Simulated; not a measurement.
The system is PbTe(001) slab, 2 layers.

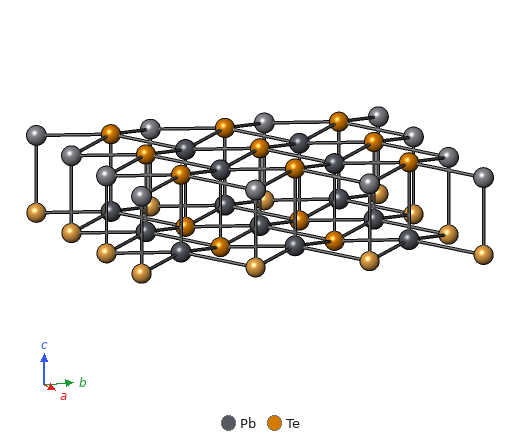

The structure (lead dark grey, tellurium orange). 2×2×1 cells are drawn. Some periodic images of atoms are drawn too.

The cell holds 4 atoms: 2 Pb and 2 Te. Cell: a = 4.509 Å, b = 4.509 Å, c = 30.260 Å, α = 90.0°, β = 90.0°, γ = 90.0°. Vacuum lies along c.

```xyz
4
Lattice="3.1884 3.1884 0.0000 -3.1884 3.1884 0.0000 0.0000 0.0000 30.2600" Properties=species:S:1:pos:R:3
Pb    0.0000    0.0000    6.7889
Pb    0.0000    3.1884    9.4411
Te    0.0000    3.1884    6.4712
Te    0.0000    0.0000    9.7588
```

Computed with an electronic-structure code: DFT LDA, scalar-relativistic, plane waves, PAW; PAW set soft_1. Run with cutoff 420 eV, 8×8×1 k-mesh, 4×4×1 q-mesh, fixed occupations, PAW set soft 1. Values taken over the cell's volume include its vacuum. In a sheet or slab the interpolated bending branch near Γ is rough, since the rotational sum rule isn't imposed. The interpolation holds no dipole term, so the longitudinal optical branches lack the steep rise from Γ that a polar sheet shows. Spin-orbit coupling is left out, which can matter for the heavy elements here. The PAW files were made for PBE and serve the other functionals too. The starting cell was built on a prototype and not taken from a measurement.

Phonopy on the run's constants, 13x13x1 mesh, Gaussian sigma 2.0 cm-1. Interpolated from a 4×4×1 q mesh.

Question: Give the partial phonon density of states against wavenumber at this level of theory.

The top quarter of the spectrum is 67 % motion of Te, the lightest element. Distinct peaks of the partial phonon density of states (Pb) stand at 28.6, 44.4, 68.2 and 122.6 cm⁻¹; the one at 44.4 cm⁻¹ is strongest.

The partial phonon density of states has structure finer than the step of the table below, so its rows give means over 5 cm⁻¹, whole bins alone (the curve runs from -10 to 147 cm⁻¹). Peaks (cm⁻¹: height): Pb 28.6: 0.0965, 44.4: 0.125, 68.2: 0.0812, 122.6: 0.0687; Te 28.6: 0.0511, 85.0: 0.123, 96.9: 0.122, 121.6: 0.0998.

Table of partial phonon density of states by wavenumber; means over each step; values in 1/cm⁻¹/cell:

```tsv
wavenumber (cm⁻¹)	Pb	Te
-5	2.7e-4	1.6e-4
0	0.00293	0.00179
5	0.00632	0.00382
10	0.0126	0.00737
15	0.0230	0.0135
20	0.0368	0.0210
25	0.0709	0.0382
30	0.0886	0.0470
35	0.0689	0.0351
40	0.0897	0.0348
45	0.118	0.0276
50	0.0950	0.0162
55	0.0742	0.0117
60	0.0577	0.0146
65	0.0723	0.0171
70	0.0668	0.0238
75	0.0368	0.0350
80	0.0223	0.0596
85	0.0272	0.114
90	0.0192	0.0971
95	0.0166	0.113
100	0.0107	0.112
105	0.00660	0.0533
110	0.00827	0.0355
115	0.0237	0.0459
120	0.0574	0.0886
125	0.0564	0.0826
130	0.0264	0.0419
135	0.00493	0.00804
140	4.7e-5	7.6e-5
```

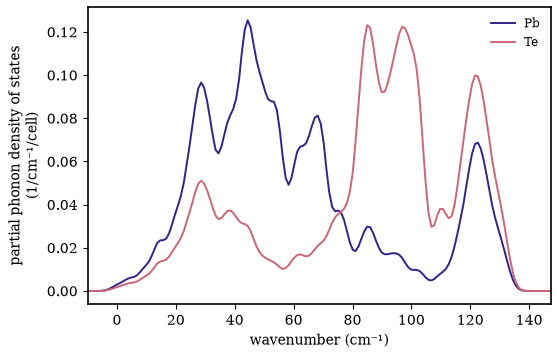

Partial phonon density of states against wavenumber.

The run (DFPT phonons, LDA, TePb, 4 atoms, k-mesh 8×8×1, cutoff 420 eV, q-mesh 4×4×1) took 22 min on 4 threads of Arm Neoverse V1, shared host.

[Logs are printed without paths, hosts, clocks, repeated set-up lines and the standing remarks that a program may print on its own settings, such as how far it seeks lower states.]

[Hosts, paths, dates, database ids (printed as entryN), source tags and the programs' standing remarks are cut or masked in the printed files.]
